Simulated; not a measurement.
**LiZrN: density, localisation and related maps**

The calculation's input:

```
crystal:
  lattice:
    - [3.1510726626, -4.1080774158, 0.0]
    - [3.1510726626, 4.1080774158, 0.0]
    - [0.0, 0.0, 3.1513456123]
  atoms:
    - { symbol: Li, position: [0.2678675573, 0.2678675573, 0.5] }
    - { symbol: Li, position: [0.7321324427, 0.7321324427, 0.5] }
    - { symbol: Zr, position: [0.7636334586, 0.2363665414, 0.0] }
    - { symbol: Zr, position: [0.2363665414, 0.7636334586, 0.0] }
    - { symbol: "N", position: [0.5, 0.0, 0.5] }
    - { symbol: "N", position: [0.0, 0.5, 0.5] }
basis:
  ecutwfc: 500
kpoints:
  mp_grid: { grid: [6, 6, 10] }
  band_path:
    path:
      - [[0.0, 0.0, 0.0], [-0.5, 0.5, 0.0], [-0.3970888, 0.6029112, 0.0]]
      - [[0.3970888, 0.3970888, 0.0], [0.0, 0.0, 0.0], [0.0, 0.0, 0.5], [0.3970888, 0.3970888, 0.5]]
      - [[-0.3970888, 0.6029112, 0.5], [-0.5, 0.5, 0.5], [-0.5, 0.5, 0.0]]
      - [[0.0, 0.0, 0.0], [0.0, 0.5, 0.0], [0.0, 0.5, 0.5], [0.0, 0.0, 0.5], [-0.5, 0.5, 0.5]]
    npoints: 14
hamiltonian:
  xc: r2scan
scf:
  occupations: { method: gaussian, width: 0.1 }
  n_extra_bands: 15
output:
  forces: true
  stress: true
  eigenvalues: true
  populations: true
  dos: { projected: true, de: 0.02, nscf_kmesh: { grid: [8, 8, 12] } }
  bader: true
  write_density: true
  write_potential: true
  elf: true
  volumetric_format: npy
```

Run with:

```sh
dft run input.yaml --threads 1 --pin off --max-ram 2560MiB --backend cpu --events-out ev --progress --plain --runs-dir out
```

Below, planes, directions and counts refer to the conventional cell (a = 6.30 Å, b = 8.22 Å, c = 3.15 Å, α = 90.00°, β = 90.00°, γ = 90.00°).

Space group Cmmm; a generated structure, not necessarily the stable one.

Level of theory: DFT r2SCAN, scalar-relativistic, plane waves, PAW.

In a PAW calculation such maps are meaningful between the atoms, not at the nuclei.

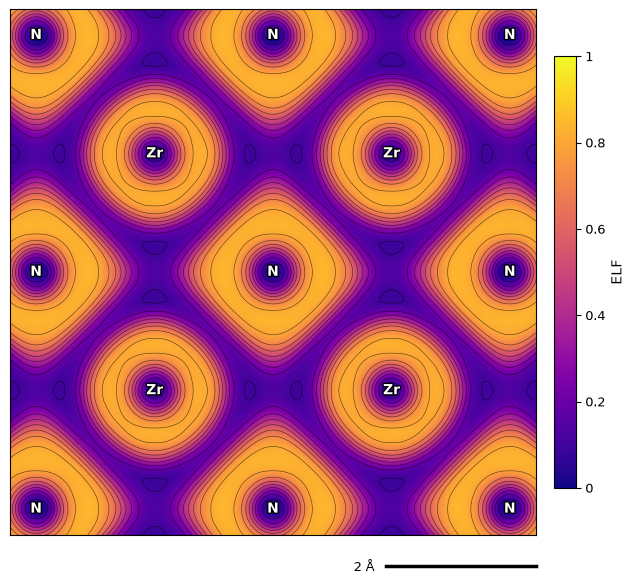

Figure 1. ELF on the (010) plane of the conventional cell.

**Interpret the plot.**

Atoms in the plane: Zr and N. Zr–N (2.23 Å): the ELF peaks at about 0.85 in the valence shell of N, 0.6 Å from its nucleus, and drops to about 0.20 between the two atoms: no shared electron pair shows on this line. Zr–Zr (3.15 Å): the ELF is about 0.10 at the midpoint: no shared electron pair shows on this line. The features right at Zr lie inside the PAW spheres, where the map follows smoothed inner orbitals and isn't to be read closely.

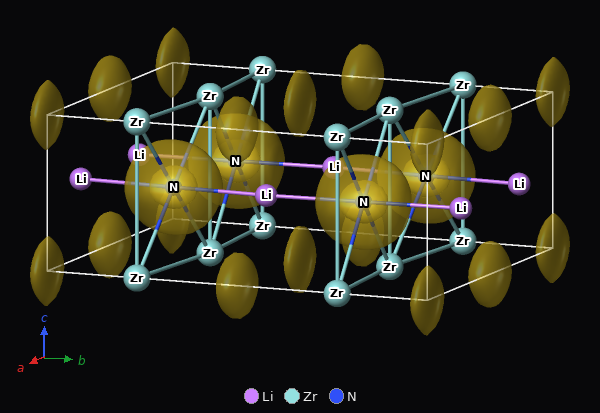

Figure 2. Isosurface of the ELF at 0.7 (yellow), seen slightly off an axis. Core shells and regions of very low density are left out. Sticks mark near contacts.

**Identify the bonds, lone pairs and shells in this picture.**

At this value the surface marks out four regions wrapped around N (the valence shell of each) and four pockets between the atoms, centred on no nucleus (multi-centre or interstitial), counted in one cell of 12 atoms. Any copies at cell faces, edges or corners count once. Profiles from the grid: Li–N (2.06 Å): the ELF peaks at about 0.80 in the valence shell of N, 0.7 Å from its nucleus, and is about 0.55 at the midpoint.

**What Bader charges does the calculation give?**

Electrons move from Li and Zr towards N. Bader charges: Li +0.83, Zr +1.22 and N −2.05 e.

**Metal or insulator at this level of theory?**

It is metallic or semimetallic at this level of theory: no gap opens.

Cost: the r2SCAN single point behind this (6 atoms in its input) took 2.1 min on one thread of Arm Neoverse V1, with a peak memory of 0.7 GiB. The host was shared, so the time is rough. The program was a development build.
